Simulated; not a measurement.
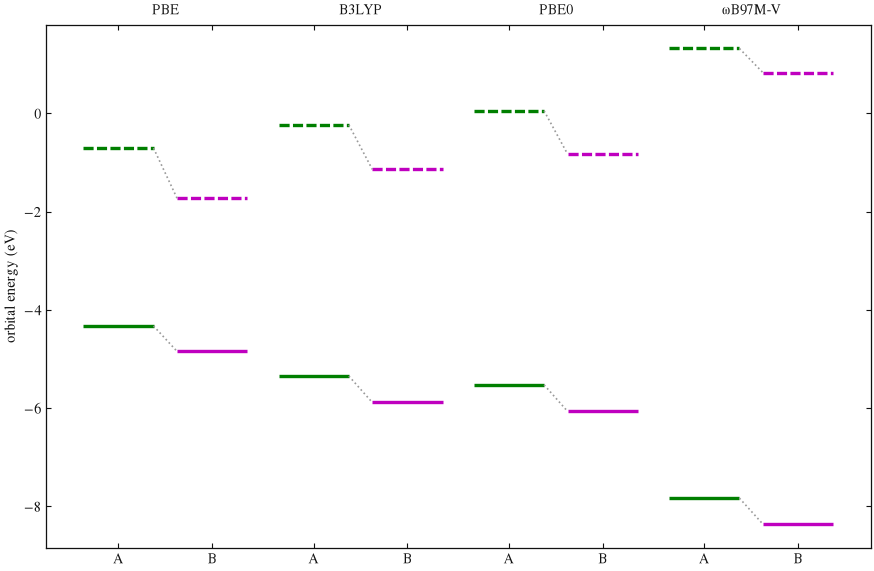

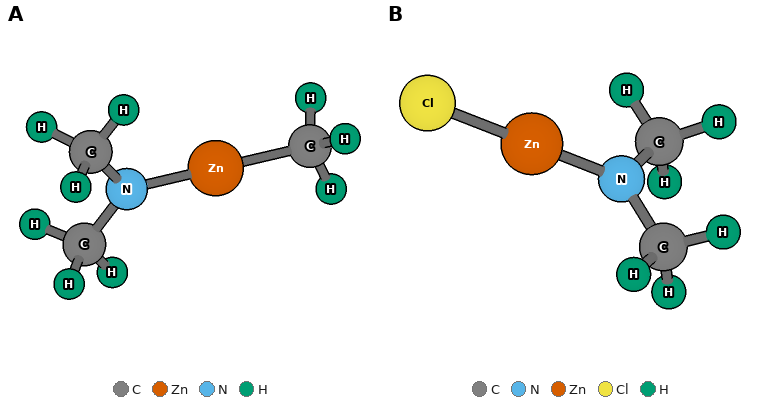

One change: A, C₃H₉NZn (SMILES [CH3][Zn][N](C)C), becomes B, C₂H₆ClNZn (SMILES C[N](C)[Zn][Cl]). CH₃ on Zn is replaced by Cl. HOMO (solid) and LUMO (dashed) computed in def2-TZVPP at PBE0-D4/def2-TZVP geometries, both minima by their frequencies, gas phase. Empty levels above zero depend strongly on the basis.

What does the change do to HOMO and LUMO?

Answer. PBE: the HOMO falls by 0.51 eV, the LUMO falls by 1.02 eV, and the separation goes from 3.62 to 3.12 eV. B3LYP: the HOMO falls by 0.54 eV, the LUMO falls by 0.91 eV, and the separation goes from 5.11 to 4.74 eV. PBE0: the HOMO falls by 0.54 eV, the LUMO falls by 0.88 eV, and the separation goes from 5.58 to 5.24 eV. ωB97M-V: the HOMO falls by 0.53 eV, the LUMO falls by 0.49 eV, and the separation goes from 9.15 to 9.19 eV.

Do the functionals agree on the effect?

Answer. They agree on the direction for both levels; the HOMO shift lies between −0.54 and −0.51 eV and the LUMO shift between −1.02 and −0.49 eV, while the separations themselves differ by up to 6.1 eV between functionals.

Note: one conformer of each flexible molecule.
